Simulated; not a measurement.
# HfNH₃Cl₂F: geometry relaxation (part 1 of 2)

System: HfNH₃Cl₂F, multiplicity 2.
Method: UKS PBE0-D4/def2-SVP.

The input holds or restrains some coordinates. It belongs to a series of runs on one base structure; here: pulled along the bonds that form and break, towards end B.

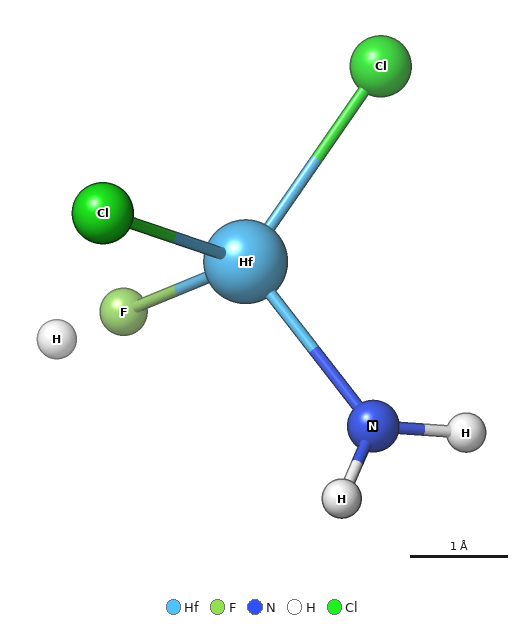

**Figure 1.** The structure as given in the input (ball-and-stick view, seen at a tilt). Sticks mark near contacts. Bond lengths as drawn: Cl–Hf 2.52 Å, F–Hf 2.23 Å, Hf–N 2.21 Å and H–N 1.06 Å.

Input
```yaml
crystal:
  periodic: [false, false, false]
  atoms:
    - { symbol: Hf, position_ang: [0.0, 0.0, 0.0] }
    - { symbol: F, position_ang: [0.0, 0.0, 2.23] }
    - { symbol: "N", position_ang: [2.084, 0.0, -0.7359] }
    - { symbol: H, position_ang: [2.5823, -0.918, -0.9166] }
    - { symbol: H, position_ang: [2.5853, 0.918, -0.9082] }
    - { symbol: Cl, position_ang: [-1.1869, 2.0563, -0.8392] }
    - { symbol: Cl, position_ang: [-1.1869, -2.0563, -0.8392] }
    - { symbol: H, position_ang: [0.0, 0.0, 3.45] }
magnetization:
  spin_polarized: true
  initial_magnetization: 1
basis:
  gaussian: { orbitals: def2-SVP }
hamiltonian:
  xc: pbe0
  dispersion: d4
relax:
  f_tol: 0.15
  max_steps: 25
  restrain:
    - { distance: [1, 7], at: 0.92, k: 30.0 }
    - { distance: [0, 1], at: 3.18, k: 30.0 }
```

Launched with:
```bash
dft run input.yaml --threads 4 --pin off --max-ram 5120MiB --backend cpu --events-out ev --progress --plain --runs-dir out
```

The program's output
```
The last accepted step is kept in [file] (removed where the run ends without a failure and the disk answers)
Engine: dft, x86_64-unknown-linux-gnu
Functional definition: PBE0
  parameter a = 0.25
  parameter kappa = 0.804
  parameter beta = 0.06672455060314922
  exchange = (1 - a)*pbe_x(kappa = kappa, mu = beta*pi^2/3) + a*exact_x
  correlation = pbe_c(beta = beta)
1154 factors; integrals over basis functions are off by at most 3.9e-4 eV
mean field evaluation 1: about -30577.3418 eV, gradient 4.4e1 eV
mean field evaluation 2: about -30496.4262 eV, gradient 1.3e2 eV
mean field evaluation 4: about -30585.9606 eV, gradient 8.8e0 eV
mean field evaluation 8: about -30586.4622 eV, gradient 5.4e-1 eV
mean field evaluation 16: about -30586.4652 eV, gradient 3.3e-3 eV
mean field evaluation 32: about -30586.3322 eV, gradient 1.4e0 eV
mean field -30586.46517394 eV, -1124.0318628916 hartree, gradient 1.3e-5 eV, S^2 0.757948; 6 other end points of the search recorded, 0 dependent functions left out
the calculation of the forces begins
reference -30586.46523141 eV, -1124.0318650035 hartree; 33, 32 occupied and 78, 79 virtual orbitals, 1154 factors
relax step   1: F+E_penalty+E_count = -30586.60421721 eV  Δ(F+E_penalty+E_count) = +0.000e0 eV  max|allowed force component| = 2.535e0 eV/Å  E_restraint = 14.88750000 eV  max|allowed force component, restraints' pulls added| = 3.572e1 eV/Å  Δτ_max = 0.0000 Å  (91 SCF iters, accepted)
  distance F 1 - H 7 = 1.2200 Å
  distance Hf 0 - F 1 = 2.2300 Å
these checks for a lower state are left out or cut short: starts, cluster_reference, orbital_swaps, neighbouring_geometries, increment
1154 factors; integrals over basis functions are off by at most 5.1e-4 eV
mean field -30587.23323865 eV, -1124.0600887489 hartree, gradient 8.2e-6 eV, S^2 0.754590; 0 other end points of the search recorded, 0 dependent functions left out
[... from here on the field's lines of each further geometry are left out, up to the last ...]
relax step   2: F+E_penalty+E_count = -30587.37239862 eV  Δ(F+E_penalty+E_count) = -7.682e-1 eV  max|allowed force component| = 3.555e0 eV/Å  E_restraint = 5.51815785 eV  max|allowed force component, restraints' pulls added| = 2.557e1 eV/Å  Δτ_max = 0.1982 Å  (73 SCF iters, accepted)
relax step   3: F+E_penalty+E_count = -30587.64632654 eV  Δ(F+E_penalty+E_count) = -2.739e-1 eV  max|allowed force component| = 9.535e0 eV/Å  E_restraint = 0.96750372 eV  max|allowed force component, restraints' pulls added| = 1.258e1 eV/Å  Δτ_max = 0.1950 Å  (48 SCF iters, accepted)
relax step   4: F+E_penalty+E_count = -30588.31724298 eV  Δ(F+E_penalty+E_count) = -6.709e-1 eV  max|allowed force component| = 7.461e-1 eV/Å  E_restraint = 0.01358384 eV  max|allowed force component, restraints' pulls added| = 1.956e0 eV/Å  Δτ_max = 0.1937 Å  (43 SCF iters, accepted)
relax step   5: F+E_penalty+E_count = -30588.35759484 eV  Δ(F+E_penalty+E_count) = -4.035e-2 eV  max|allowed force component| = 5.158e-1 eV/Å  E_restraint = 0.00662374 eV  max|allowed force component, restraints' pulls added| = 1.345e0 eV/Å  Δτ_max = 0.0536 Å  (40 SCF iters, accepted)
relax step   6: F+E_penalty+E_count = -30588.36605632 eV  Δ(F+E_penalty+E_count) = -8.461e-3 eV  max|allowed force component| = 1.739e0 eV/Å  E_restraint = 0.02224283 eV  max|allowed force component, restraints' pulls added| = 2.829e0 eV/Å  Δτ_max = 0.1951 Å  (43 SCF iters, rejected (line search))
relax step   7: F+E_penalty+E_count = -30588.40261117 eV  Δ(F+E_penalty+E_count) = -4.502e-2 eV  max|allowed force component| = 1.935e-1 eV/Å  E_restraint = 0.00029088 eV  max|allowed force component, restraints' pulls added| = 1.935e-1 eV/Å  Δτ_max = 0.0950 Å  (39 SCF iters, accepted)
relax step   8: F+E_penalty+E_count = -30588.41587999 eV  Δ(F+E_penalty+E_count) = -1.327e-2 eV  max|allowed force component| = 8.359e-2 eV/Å  E_restraint = 0.00028847 eV  max|allowed force component, restraints' pulls added| = 1.538e-1 eV/Å  Δτ_max = 0.1000 Å  (38 SCF iters, accepted)
relax step   9: F+E_penalty+E_count = -30588.42353236 eV  Δ(F+E_penalty+E_count) = -7.652e-3 eV  max|allowed force component| = 3.810e-1 eV/Å  E_restraint = 0.00030813 eV  max|allowed force component, restraints' pulls added| = 3.594e-1 eV/Å  Δτ_max = 0.1049 Å  (40 SCF iters, accepted)
relax step  10: F+E_penalty+E_count = -30588.42357442 eV  Δ(F+E_penalty+E_count) = -4.206e-5 eV  max|allowed force component| = 4.254e-1 eV/Å  E_restraint = 0.00035747 eV  max|allowed force component, restraints' pulls added| = 4.257e-1 eV/Å  Δτ_max = 0.0046 Å  (34 SCF iters, rejected (line search))
relax step  11: F+E_penalty+E_count = -30588.42440796 eV  Δ(F+E_penalty+E_count) = -8.756e-4 eV  max|allowed force component| = 2.096e-1 eV/Å  E_restraint = 0.00016020 eV  max|allowed force component, restraints' pulls added| = 1.021e-1 eV/Å  Δτ_max = 0.0022 Å  (32 SCF iters, accepted)
relax step  12: F+E_penalty+E_count = -30588.42732572 eV  Δ(F+E_penalty+E_count) = -2.918e-3 eV  max|allowed force component| = 6.458e-1 eV/Å  E_restraint = 0.00399626 eV  max|allowed force component, restraints' pulls added| = 1.074e0 eV/Å  Δτ_max = 0.0982 Å  (40 SCF iters, rejected (line search))
relax step  13: F+E_penalty+E_count = -30588.42803452 eV  Δ(F+E_penalty+E_count) = -3.627e-3 eV  max|allowed force component| = 1.275e-1 eV/Å  E_restraint = 0.00017378 eV  max|allowed force component, restraints' pulls added| = 3.843e-2 eV/Å  Δτ_max = 0.0473 Å  (42 SCF iters, accepted)
relax step  14: F+E_penalty+E_count = -30588.43133515 eV  Δ(F+E_penalty+E_count) = -3.301e-3 eV  max|allowed force component| = 2.162e-1 eV/Å  E_restraint = 0.00088104 eV  max|allowed force component, restraints' pulls added| = 4.141e-1 eV/Å  Δτ_max = 0.0485 Å  (40 SCF iters, accepted)
relax step  15: F+E_penalty+E_count = -30588.43495640 eV  Δ(F+E_penalty+E_count) = -3.621e-3 eV  max|allowed force component| = 4.100e-1 eV/Å  E_restraint = 0.00212534 eV  max|allowed force component, restraints' pulls added| = 7.015e-1 eV/Å  Δτ_max = 0.0714 Å  (39 SCF iters, accepted)
relax step  16: F+E_penalty+E_count = -30588.44325901 eV  Δ(F+E_penalty+E_count) = -8.303e-3 eV  max|allowed force component| = 6.382e-2 eV/Å  E_restraint = 0.00025460 eV  max|allowed force component, restraints' pulls added| = 9.767e-2 eV/Å  Δτ_max = 0.1125 Å  (38 SCF iters, accepted)
relax step  17: F+E_penalty+E_count = -30588.43037285 eV  Δ(F+E_penalty+E_count) = +1.289e-2 eV  max|allowed force component| = 1.051e0 eV/Å  E_restraint = 0.01034960 eV  max|allowed force component, restraints' pulls added| = 1.706e0 eV/Å  Δτ_max = 0.1645 Å  (41 SCF iters, rejected (line search))
relax step  18: F+E_penalty+E_count = -30588.44441369 eV  Δ(F+E_penalty+E_count) = -1.155e-3 eV  max|allowed force component| = 2.079e-1 eV/Å  E_restraint = 0.00112079 eV  max|allowed force component, restraints' pulls added| = 3.965e-1 eV/Å  Δτ_max = 0.0802 Å  (38 SCF iters, accepted)
the calculation of the forces begins
reference -30588.27956373 eV, -1124.0985404864 hartree; 33, 32 occupied and 78, 79 virtual orbitals, 1154 factors
relax step  19: F+E_penalty+E_count = -30588.44909873 eV  Δ(F+E_penalty+E_count) = -4.685e-3 eV  max|allowed force component| = 1.230e-1 eV/Å  E_restraint = 0.00011443 eV  max|allowed force component, restraints' pulls added| = 3.866e-2 eV/Å  Δτ_max = 0.0844 Å  (41 SCF iters, accepted)
  distance F 1 - H 7 = 0.9223 Å
  distance Hf 0 - F 1 = 3.1784 Å
1154 factors; integrals over basis functions are off by at most 3.5e-4 eV
mean field evaluation 192: about -30588.2795 eV, gradient 1.3e-2 eV
```

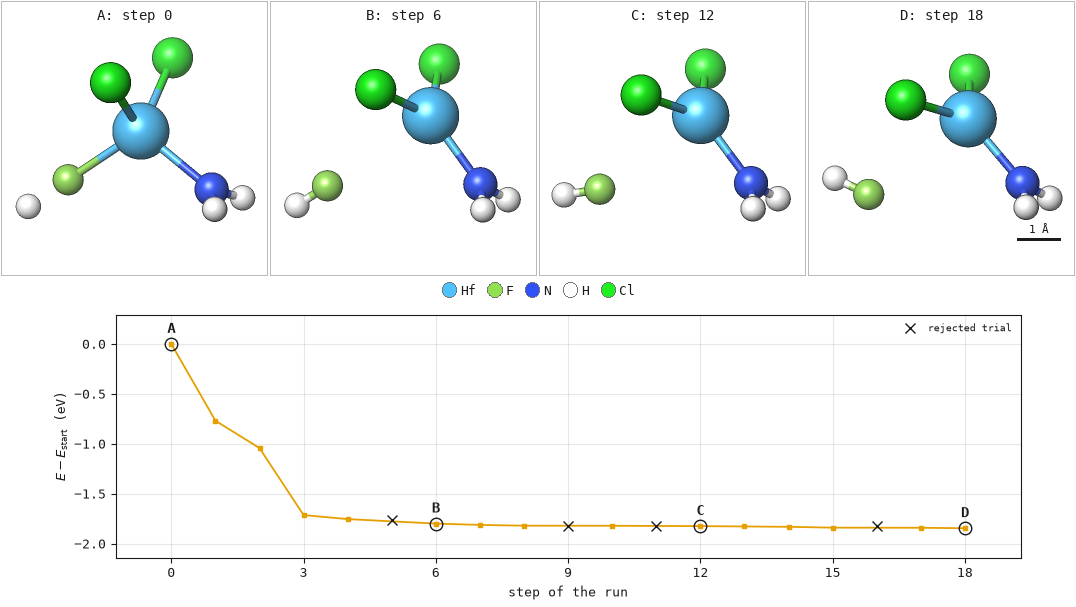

**Figure 2.** Frames of the restrained relaxation (ball-and-stick view, seen at a tilt) above the curves, on which the letters mark them (the first geometry is step 0 here and step 1 in the log).

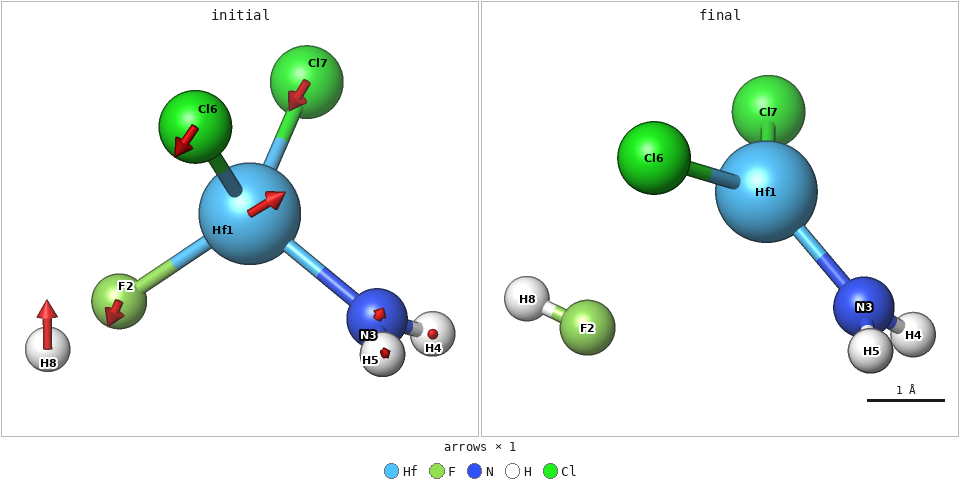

**Figure 3.** Before (left) and after (right) the restrained relaxation, at one scale (ball-and-stick view, seen at a tilt). The red arrows give the displacements, at true length. The largest move after the best rigid fit is that of H8, 0.67 Å. Largest moves by element: H 0.67 Å, Hf 0.61 Å, Cl 0.51 Å, F 0.39 Å, N 0.19 Å. Distances before and after: Hf1–F2 2.230 → 3.178 Å, F2–H8 1.220 → 0.922 Å, Hf1–N3 2.210 → 2.003 Å, Hf1–Cl6 2.518 → 2.362 Å. New bonds form: F2–H8 (1.22 → 0.92 Å). Bonds break: Hf1–F2 (2.23 → 3.18 Å). Among the angles that change: Cl6–Hf1–Cl7 109.5° → 127.1°, H4–N3–H5 120.0° → 108.3°, N3–Hf1–Cl6 109.5° → 116.4°. After 18 geometry steps the energy has fallen by 1.845 eV. Largest force component: 2.5 eV/Å at the start, 0.12 eV/Å at the end. The line search rejected the trial steps at points 5, 9, 11, 16 (counted from 0) and went back. (Atoms are counted from 1 in the order of the input.)

```
mean field -30588.27950698 eV, -1124.0985384012 hartree, gradient 1.8e-5 eV, S^2 0.753216; 3 other end points of the search recorded, 0 dependent functions left out
the calculation of the forces begins
reference -30588.27956373 eV, -1124.0985404864 hartree; 33, 32 occupied and 78, 79 virtual orbitals, 1154 factors
Total energy: -30588.44915547 eV, -1124.1047728681 hartree
Atom 0 at     0.026098     0.001648    -0.606532 Å, force     0.016450    -0.000328     0.073963 eV/Å
Atom 1 at     0.204682     0.003347     2.566851 Å, force     0.064914     0.000937    -0.123030 eV/Å
Atom 2 at     2.006188     0.000621    -0.906874 Å, force    -0.018873     0.038657     0.002937 eV/Å
Atom 3 at     2.600944    -0.824559    -0.955597 Å, force     0.018200    -0.022870    -0.011285 eV/Å
Atom 4 at     2.596883     0.826689    -0.995543 Å, force    -0.009232    -0.015948    -0.000313 eV/Å
Atom 5 at    -0.998394     2.117523    -0.373629 Å, force     0.004025    -0.002215     0.004987 eV/Å
Atom 6 at    -1.000008    -2.113524    -0.372059 Å, force     0.005011     0.003599     0.009315 eV/Å
Atom 7 at    -0.558594    -0.011745     3.084282 Å, force    -0.080495    -0.001831     0.043426 eV/Å
Dipole moment:     0.351104    -0.005531     0.326770 e Å
```

Trajectory as extended XYZ (Å, eV, eV/Å), 19 frames, from step=1 to step=19
```
8
Properties=species:S:1:pos:R:3:forces:R:3 step=1 energy=-30586.60422
Hf    0.0000    0.0000    0.0000    1.0310  -0.0013  -1.5580
F     0.0000    0.0000    2.2300    0.1121   0.0018  -1.7834
N     2.0840    0.0000   -0.7359   -2.5352   0.0003   1.0748
H     2.5823   -0.9180   -0.9166   -0.3493   1.8867   0.1112
H     2.5853    0.9180   -0.9082   -0.3553  -1.8870   0.0943
Cl   -1.1869    2.0563   -0.8392    1.0929  -1.6736   0.9080
Cl   -1.1869   -2.0563   -0.8392    1.0931   1.6740   0.9079
H     0.0000    0.0000    3.4500   -0.0893  -0.0009   0.2453
```

Timing: the PBE0-D4/def2-SVP relaxation behind this (8 atoms in its input) needed 41 s of wall time on 4 threads of Intel Xeon 6975P-C (Granite Rapids), with a peak memory of 0.4 GiB. The host was shared, and the program was a development build.
